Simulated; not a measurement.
# Ti: geometry relaxation

The run: geometry relaxation of Ti (1 atom in the cell). Method and program: DFT, LDA, PAW with the program's default frozen-core files, scalar-relativistic, no spin polarisation.

The structure was built on a prototype by a generator; it need not be a known phase. It belongs to a series of runs on one base structure; here: cell relaxed at zero pressure.

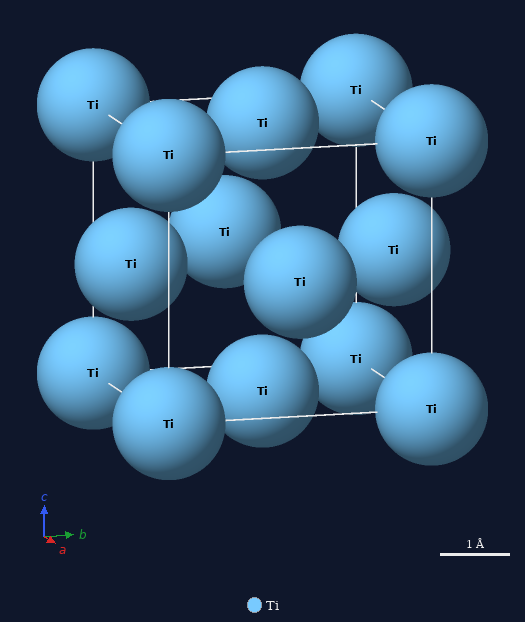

The input geometry (spheres-only view of the cell 4 times as large as that of the calculation, set on its symmetry axes, seen slightly off an axis). An atom can appear more than once, as a periodic image.

Input file
```yaml
crystal:
  lattice:
    - [0.0, 2.0046972924, 2.0046972924]
    - [2.0046972924, 0.0, 2.0046972924]
    - [2.0046972924, 2.0046972924, 0.0]
  atoms:
    - { symbol: Ti, position: [0.0, 0.0, 0.0] }
kpoints:
  mp_grid: { grid: [18, 18, 18] }
scf:
  occupations: { method: fermi_dirac, width: 0.1 }
hamiltonian:
  xc: lda
  pseudopotentials: { kind: paw }
output:
  forces: true
  stress: true
relax:
  f_tol: 0.005
  max_steps: 40
  cell: {}
```

Machine: 1 thread of Arm Neoverse V1, 112 GiB of memory available, shared host.

Run as:
```bash
dft run input.yaml --threads 1 --pin off --max-ram 2048MiB --backend cpu --events-out ev --progress --plain --runs-dir out
```

Log
```
Engine: dft, aarch64-unknown-linux-gnu
Pseudopotentials: kind: paw
Pseudopotential: Ti, paw, valence charge 12, recommended cutoff 420 eV (normal), Ti.paw
Functional definition: SPW92
  exchange = slater_x
  correlation = pw_c
Crystal: 1 atoms, lattice volume = 16.113 Å³
Basis set: ecut = 420 eV, 331 PW (Γ)
Bands: 10, of which v1, the nominal top of the filled ones, is band 6 counted from 1 (5 counted from 0)
Symmetry: 48 space group operations
Space group: Fm-3m (ITA 225), of the structure as read, at distance tolerance 2.5e-5 Å
k-points: 195 of 5832
Non-local potential: Ti, projectors of the file, l = 0: 3, l = 1: 2, l = 2: 3, l = 3: 1
PAW form: soft (Blöchl's): semilocal exchange-correlation on the pseudo side does not see the compensation charge
PAW frozen core: Ti, regenerated for the run's functional, and the local potential with it (the file was generated under x = pbe(κ = 0.804, μ = 0.2195149727645171), c = pbe(β = 0.06672455060314922))
PAW one-centre angular grid: Ti, 590 points (default); XC on 64 Gauss nodes
Initial density: superposition of atomic densities (neutral atoms: chi_scale 0, normalization atom), corrected by the library's trained network
Initial wavefunctions: pseudopotential atomic-orbital guess
Functional: x = slater, c = lda
SCF iter   1: F=—  HF=-2450.276777 eV  |F-HF|=—  |Δ(HF+E_count)|=         —  Δρ=6.01e-3  dr2=1.96e-3  ethr=1.77e-3  ⟨swp⟩=4.4  Hψ=10358  notcnv=0
preconditioner: auto → none  [metal: Δε(μ)=0.027 eV  Ē_g=4.421 eV  σ=0.100 eV  W_gap=0.07  n_scr=0 (ndim 8)  ℏωp=18.5 eV  f_vac=0.000  D(μ)=1.59/eV (n_scr^D=14)]
SCF iter   2: F=—  HF=-2450.276487 eV  |F-HF|=—  |Δ(HF+E_count)|=   2.90e-4  Δρ=2.61e-3  dr2=3.95e-4  ethr=1.64e-5  ⟨swp⟩=1.2  Hψ=3670  notcnv=0
SCF iter   3: F=—  HF=-2450.276548 eV  |F-HF|=—  |Δ(HF+E_count)|=   6.08e-5  Δρ=1.00e-3  dr2=9.58e-5  ethr=3.29e-6  ⟨swp⟩=2.0  Hψ=2315  notcnv=0
SCF iter   4: F=—  HF=-2450.276522 eV  |F-HF|=—  |Δ(HF+E_count)|=   2.52e-5  Δρ=4.80e-5  dr2=9.90e-8  ethr=7.98e-7  ⟨swp⟩=2.9  Hψ=3268  notcnv=0
iter 5 did not close the SCF: its close was put off for the readings that it lacked (scf_convergence_deferred on its scf_iter line)
SCF iter   5: F=-2450.276522 eV  HF=-2450.276522 eV  |F-HF|=4.88e-9  |Δ(HF+E_count)|=   1.03e-8  Δρ=7.39e-6  dr2=7.04e-9  ethr=8.25e-10  ⟨swp⟩=2.0  Hψ=3164  notcnv=0
SCF iter   6: F=-2450.276522 eV  HF=-2450.276522 eV  |F-HF|=7.28e-12  |Δ(HF+E_count)|=   2.28e-9  Δρ=5.82e-7  dr2=1.00e-11  ethr=5.86e-11  ⟨swp⟩=2.0  Hψ=5932  notcnv=0
SCF 1 converged in 6 iterations: F = -2450.276522 eV  dr2 = 1.00e-11
  greatest PAW one-centre occupation: 0.999 electrons in one spin orbital (limit 2), on the Ti atom at site 0 (counted from 0), in its partial waves of l = 0
relax step   1: F+E_penalty+E_count = -2450.27652241 eV  Δ(F+E_penalty+E_count) = +0.000e0 eV  max|allowed force component| = 0.000e0 eV/Å  Δτ_max = 0.0000 Å  P = -0.427 GPa  Ω = 16.113 Å³  (6 SCF iters, dr2 threshold 1.00e-7 eV, accepted)
Crystal: 1 atoms, lattice volume = 16.023 Å³
Initial density: handed on by an earlier stage of this run
Initial wavefunctions: those handed on with the density
iter 1 solved again at ethr=2.65e-8 eV; its pass at ethr=3.10e-3 eV (dr2=3.18e-6 eV) is discarded
SCF iter   1: F=—  HF=-2450.276592 eV  |F-HF|=—  |Δ(HF+E_count)|=         —  Δρ=1.64e-4  dr2=4.23e-6  ethr=2.65e-8  ⟨swp⟩=2.0  Hψ=13223  notcnv=0
preconditioner: auto → none  [metal: Δε(μ)=0.006 eV  Ē_g=4.437 eV  σ=0.100 eV  W_gap=0.01  n_scr=0 (ndim 8)  ℏωp=18.6 eV  f_vac=0.000  D(μ)=1.58/eV (n_scr^D=14)]
SCF iter   2: F=—  HF=-2450.276593 eV  |F-HF|=—  |Δ(HF+E_count)|=   2.53e-7  Δρ=8.99e-5  dr2=5.79e-7  ethr=2.65e-8  ⟨swp⟩=2.3  Hψ=3125  notcnv=0
SCF iter   3: F=—  HF=-2450.276593 eV  |F-HF|=—  |Δ(HF+E_count)|=   3.40e-7  Δρ=2.85e-5  dr2=4.14e-8  ethr=8.33e-10  ⟨swp⟩=4.0  Hψ=5921  notcnv=0
SCF iter   4: F=-2450.276593 eV  HF=-2450.276593 eV  |F-HF|=6.04e-9  |Δ(HF+E_count)|=   2.17e-7  Δρ=5.74e-6  dr2=2.18e-9  ethr=3.45e-10  ⟨swp⟩=3.8  Hψ=5419  notcnv=0
SCF 2 converged in 4 iterations: F = -2450.276593 eV  dr2 = 2.18e-9
relax step   2: F+E_penalty+E_count = -2450.27659323 eV  Δ(F+E_penalty+E_count) = -7.082e-5 eV  max|allowed force component| = 0.000e0 eV/Å  Δτ_max = 0.0000 Å  P = +0.251 GPa  Ω = 16.023 Å³  energy of the carried Pulay correction = +2.057e-5 eV  (4 SCF iters, dr2 threshold 1.00e-7 eV, accepted)
Crystal: 1 atoms, lattice volume = 16.056 Å³
iter 1 solved again at ethr=3.65e-9 eV; its pass at ethr=3.10e-3 eV (dr2=4.38e-7 eV) is discarded
SCF iter   1: F=—  HF=-2450.276611 eV  |F-HF|=—  |Δ(HF+E_count)|=         —  Δρ=6.07e-5  dr2=6.05e-7  ethr=3.65e-9  ⟨swp⟩=2.0  Hψ=12760  notcnv=0
preconditioner: auto → none  [metal: Δε(μ)=0.006 eV  Ē_g=4.426 eV  σ=0.100 eV  W_gap=0.01  n_scr=0 (ndim 8)  ℏωp=18.5 eV  f_vac=0.000  D(μ)=1.58/eV (n_scr^D=14)]
SCF iter   2: F=-2450.276611 eV  HF=-2450.276611 eV  |F-HF|=2.33e-8  |Δ(HF+E_count)|=   3.55e-8  Δρ=3.14e-5  dr2=7.31e-8  ethr=8.33e-10  ⟨swp⟩=2.7  Hψ=7446  notcnv=0
SCF 3 converged in 2 iterations: F = -2450.276611 eV  dr2 = 7.31e-8
relax step   3: F+E_penalty+E_count = -2450.27661136 eV  Δ(F+E_penalty+E_count) = -1.813e-5 eV  max|allowed force component| = 0.000e0 eV/Å  Δτ_max = 0.0000 Å  P = -0.002 GPa  Ω = 16.056 Å³  energy of the carried Pulay correction = +1.297e-5 eV  (2 SCF iters, dr2 threshold 1.00e-7 eV, accepted)
Initial wavefunctions: pseudopotential atomic-orbital guess (no wavefunctions were taken with the density)
iter 1 solved again at ethr=2.93e-9 eV; its pass at ethr=3.10e-3 eV (dr2=3.51e-7 eV) is discarded
SCF iter   1: F=—  HF=-2450.276600 eV  |F-HF|=—  |Δ(HF+E_count)|=         —  Δρ=3.17e-5  dr2=7.20e-8  ethr=2.93e-9  ⟨swp⟩=3.0  Hψ=16016  notcnv=0
preconditioner: auto → none  [metal: Δε(μ)=0.006 eV  Ē_g=4.427 eV  σ=0.100 eV  W_gap=0.01  n_scr=0 (ndim 8)  ℏωp=18.5 eV  f_vac=0.000  D(μ)=1.58/eV (n_scr^D=14)]
SCF iter   2: F=—  HF=-2450.276600 eV  |F-HF|=—  |Δ(HF+E_count)|=   2.09e-8  Δρ=8.38e-6  dr2=5.53e-9  ethr=6.00e-10  ⟨swp⟩=2.2  Hψ=3047  notcnv=0
SCF iter   3: F=—  HF=-2450.276600 eV  |F-HF|=—  |Δ(HF+E_count)|=   1.18e-8  Δρ=5.30e-6  dr2=2.30e-9  ethr=4.61e-11  ⟨swp⟩=2.9  Hψ=3431  notcnv=0
SCF iter   4: F=—  HF=-2450.276600 eV  |F-HF|=—  |Δ(HF+E_count)|=   2.77e-9  Δρ=4.99e-7  dr2=3.04e-11  ethr=1.92e-11  ⟨swp⟩=2.0  Hψ=2845  notcnv=0
SCF iter   5: F=-2450.276600 eV  HF=-2450.276600 eV  |F-HF|=4.55e-13  |Δ(HF+E_count)|=  1.41e-11  Δρ=2.21e-8  dr2=4.12e-14  ethr=1.00e-12  ⟨swp⟩=4.7  Hψ=6660  notcnv=0
SCF 4 converged in 5 iterations: F = -2450.276600 eV  dr2 = 4.12e-14
relax step   4: F+E_penalty+E_count = -2450.27660008 eV  Δ(F+E_penalty+E_count) = +1.128e-5 eV  max|allowed force component| = 0.000e0 eV/Å  Δτ_max = 0.0000 Å  P = -0.003 GPa  Ω = 16.056 Å³  stress off target by 3.31e-3 GPa  SCF on the basis re-selected at this cell (its energy is not comparable with the rows above)  (5 SCF iters)
```

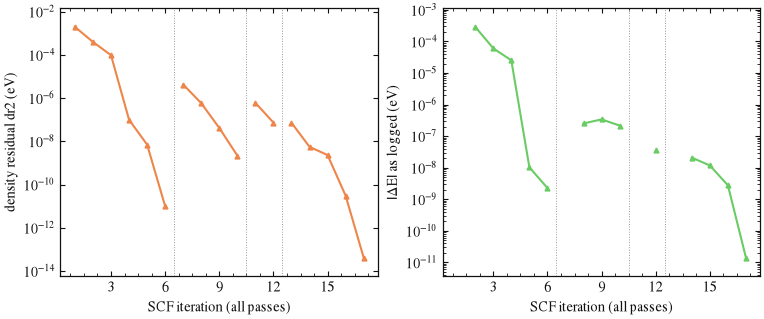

Convergence of the self-consistent field: density residual dr2 and size of the energy change against the SCF iteration. The dotted lines part the SCF passes of the relaxation: geometry steps, rejected trials and re-solves on a re-selected basis. The passes take 6, 4, 2 and 5 iterations.

```
basis re-selected at this cell: Δ(F+E_penalty+E_count) = +1.128e-5 eV, ΔP = -0.002 GPa vs the last step (what re-selecting the basis moved, of the pressure what is left beyond the Pulay correction that the steps carried, after the strain that the cell walked since its last selection, with what the two solves' SCF thresholds leave and, on support functions, any second-order correction that the steps lacked; it is no measure of the basis error at this ecutwfc). This SCF's stress stands 3.31e-3 GPa from its target on what of the cell is left free (relax.cell.stress_tol is 5.00e-2 GPa) and its largest allowed force component is 0.00e0 eV/Å (relax.f_tol is 5.00e-3 eV/Å): within both
SCF converged after 5 iterations
Free energy (F): -2450.276600 eV
Harris-Foulkes:  -2450.276600 eV  (|F-HF|=4.55e-13)
Internal energy: -2450.224556 eV  (E = F + TS)
E sigma→0 (E₀):  -2450.250578 eV
Entropy (-TS):   -0.052044 eV (-52.044 meV/atom)
Fermi energy:    14.235028 eV
--- Per-component energies (eV) ---
  E_band       = -141.819100
  E_kinetic    = 274.413845
  E_local      = -773.662921  (includes V_loc(G=0)·N_el)
  E_nonlocal   = 12.406926
  E_hartree    = 319.818329
  E_xc         = -97.171288
  E_vxc        = -122.309854  (∫ρ·V_xc dr)
  E_paw        = -999.379142  (= ΣΔE_a)
  E_vpaw       = -172.303856  (= ΣTr[D̂ρ^β])
  E_aug_tail   = 0.000108  (compensation charges beyond the density's cutoff)
  E_ewald      = -1186.976363
  E_core_change = 0.325950  (= ΣΔE_core)
  E_smearing   = -0.052044  (= −TS)
  E_closure    = 0.000000  (closes the sum)
  Σ components = -2450.276600   (vs F -2450.276600, Δ=0.00e0)
--- Forces (eV/Å), atoms counted from 1 ---
  atom   1  Ti    -0.00000000     0.00000000    -0.00000000
  max |Σ_I F_I| component: 5.34e-32 eV/Å
--- Stress (GPa, compression-positive) ---
       -0.003310       0.000000       0.000000
        0.000000      -0.003310       0.000000
        0.000000       0.000000      -0.003310
  P = ⅓ Tr σ = -0.0033 GPa (-0.033 kbar)
--- Relaxed structure (3 steps of the walk, 3 accepted, 1 SCFs on fresh bases) ---
  F+E_penalty+E_count = -2450.27660008 eV   max|allowed force component| = 0.000e0 eV/Å   (the final SCF, on the basis selected at the relaxed cell)
  cell:  # Å, volume = 16.0563 Å³
    - [3.821529024671693e-35, 2.0023431454454417, 2.0023431454454417]
    - [2.0023431454454417, -2.229225264391821e-35, 2.0023431454454417]
    - [2.0023431454454417, 2.0023431454454417, 3.1846075205597454e-36]
  atoms:
    - { symbol: Ti, position: [0.0, 0.0, 0.0] }
```

Trajectory as extended XYZ (Å, eV, eV/Å), 4 frames, from step=1 to step=4
```
1
Lattice="0.0000 2.0047 2.0047 2.0047 0.0000 2.0047 2.0047 2.0047 0.0000" Properties=species:S:1:pos:R:3:forces:R:3 step=1 energy=-2450.27652 pressure_GPa=-0.43
Ti    0.0000    0.0000    0.0000    0.0000   0.0000   0.0000
1
Lattice="0.0000 2.0010 2.0010 2.0010 0.0000 2.0010 2.0010 2.0010 0.0000" Properties=species:S:1:pos:R:3:forces:R:3 step=2 energy=-2450.27659 pressure_GPa=0.25
Ti    0.0000    0.0000    0.0000    0.0000   0.0000   0.0000
1
Lattice="0.0000 2.0023 2.0023 2.0023 0.0000 2.0023 2.0023 2.0023 0.0000" Properties=species:S:1:pos:R:3:forces:R:3 step=3 energy=-2450.27661 pressure_GPa=-0.00
Ti    0.0000    0.0000    0.0000    0.0000   0.0000   0.0000
1
Lattice="0.0000 2.0023 2.0023 2.0023 0.0000 2.0023 2.0023 2.0023 0.0000" Properties=species:S:1:pos:R:3:forces:R:3 step=4 energy=-2450.27660 pressure_GPa=-0.00
Ti    0.0000    0.0000    0.0000    0.0000   0.0000   0.0000
```

Results in brief

- outcome: converged
- space group (tolerance 0.01 Å): Fm-3m (225)
- electrons treated: 12
- free energy: −2450.2766 eV
- Fermi energy: 14.235 eV
- pressure: 0.00 GPa
- final volume: 16.06 Å³
- largest force (length of the vector) at the end: under 0.001 eV/Å
- final cell: a = 2.832 Å, b = 2.832 Å, c = 2.832 Å, α = 60.00°, β = 60.00°, γ = 60.00°
- wall time: 7.4 s
- peak memory: 0.31 GiB
